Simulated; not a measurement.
C3H5Na

Input file:

```
crystal:
  periodic: [false, false, false]
  atoms:
    - {symbol: C, position_ang: [-0.780600, 1.667152, 0.574260]}
    - {symbol: C, position_ang: [0.084399, 1.007376, -0.461219]}
    - {symbol: C, position_ang: [0.690974, -0.186312, -0.350905]}
    - {symbol: Na, position_ang: [0.480184, -1.456731, 1.539087]}
    - {symbol: H, position_ang: [-0.872354, 1.040677, 1.481066]}
    - {symbol: H, position_ang: [-0.377680, 2.646890, 0.888732]}
    - {symbol: H, position_ang: [-1.802585, 1.859147, 0.200346]}
    - {symbol: H, position_ang: [0.190494, 1.617966, -1.379502]}
    - {symbol: H, position_ang: [1.276696, -0.464006, -1.245511]}
basis:
  gaussian: {orbitals: def2-TZVPD}
hamiltonian: {xc: pbe0}
output: {forces: true, orbitals: {seedname: orbitals}}
```

Run with:

```sh
dft run input.yaml --threads 2 --pin off --max-ram 4350MiB --events-out events.jsonl --progress --plain --runs-dir runs
```

Geometry: PBE0-D3(BJ)/def2-SVP.

The calculation used an electronic-structure code, isolated molecule in a Gaussian basis; Kohn-Sham density functional theory, functional PBE0.

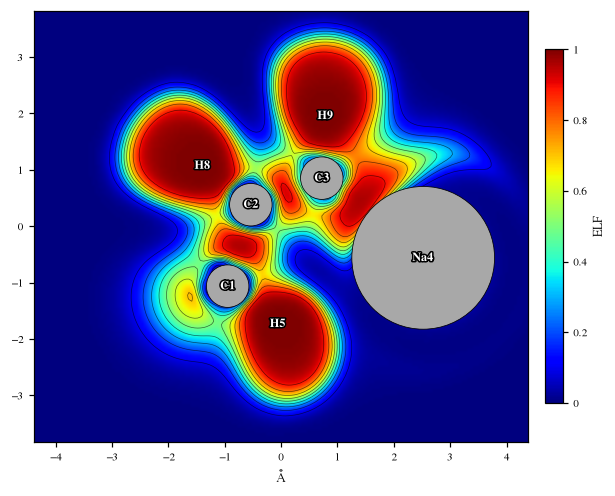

Figure 1. ELF on the plane of atoms C1, C2 and C3. Grey discs cover the atomic cores.

### What do the fields say about this system?

The plane passes through C, Na and H nuclei.
C–C (1.34 Å): the ELF peaks at about 0.90 between the atoms; a multiple bond.
C–Na (2.29 Å): the ELF peaks at about 0.95 in the valence shell of C, 0.8 Å from its nucleus, and is about 0.55 at the midpoint.
C–H (1.10 Å): the ELF climbs to about 1 towards the hydrogen, as it does in any bond to H; an ordinary covalent bond to hydrogen.
C–C (1.50 Å): the ELF peaks at about 0.95 between the atoms; a shared electron pair.

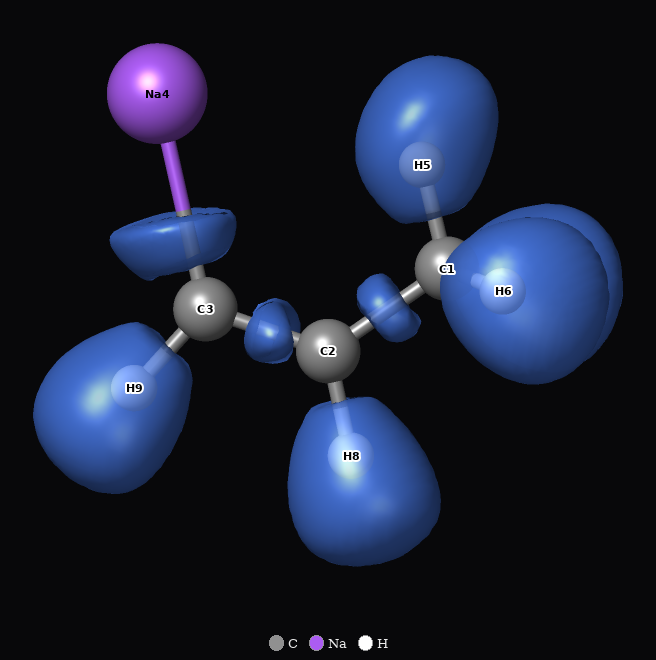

Figure 2. Isosurface of the electron localisation function at 0.85 (blue), seen across its widest extent. Core shells and regions of very low density are left out.

### Identify the bonds, lone pairs and shells in this picture.

The ELF exceeds this value in two regions between bonded C–C atoms (shared pairs), five regions around hydrogen nuclei and one lobe of the valence shell of C pointing towards Na.

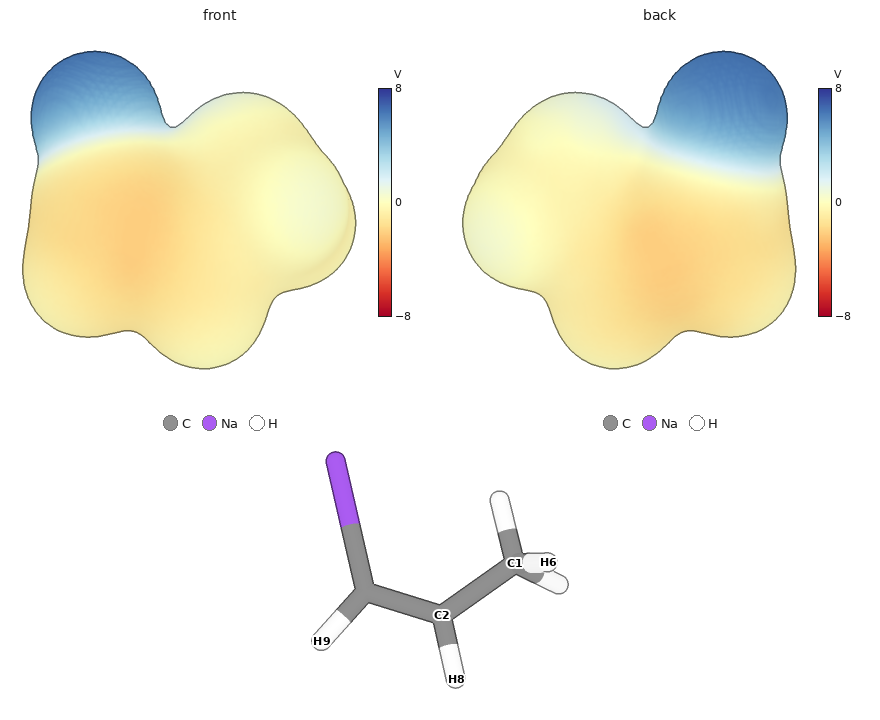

Figure 3. The molecular electrostatic potential painted on the density surface at 0.004 e/bohr³, seen from the front and from behind; the colour scale runs from red (negative) to blue (positive). The bare structure is drawn below in the same view.

### Where is the surface potential most negative and most positive?

The most negative region (about −2.2 V, or −51 kcal/mol for a unit charge) lies over the π face of C2 and C3, the most positive (about +6.3 V, or +145 kcal/mol for a unit charge) over Na4.

### What dipole moment does the calculation give?

Its dipole moment is 6.16 D.

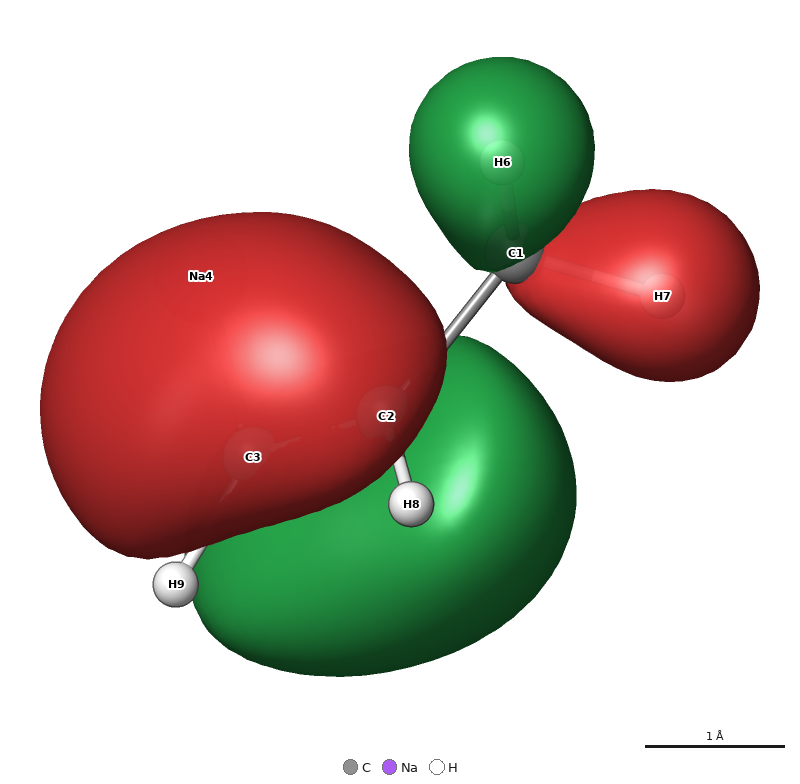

Figure 4. The HOMO−1 at ±0.08 Å⁻³ᐟ² (green and red are the two phases), seen at an oblique angle.

### Describe this orbital and give its energy.

Its weight (Hirshfeld) is mainly on C3 (about 40 %), C2 (about 40 %) and C1 (about 5 %); π-bonding across C3–C2. Its energy is −5.71 eV.

Timing: the run behind this (9 atoms in its input) took 5.1 s (wall time) on 2 threads of Arm Neoverse V1. The host was shared, so the time is rough. The program was a development build.
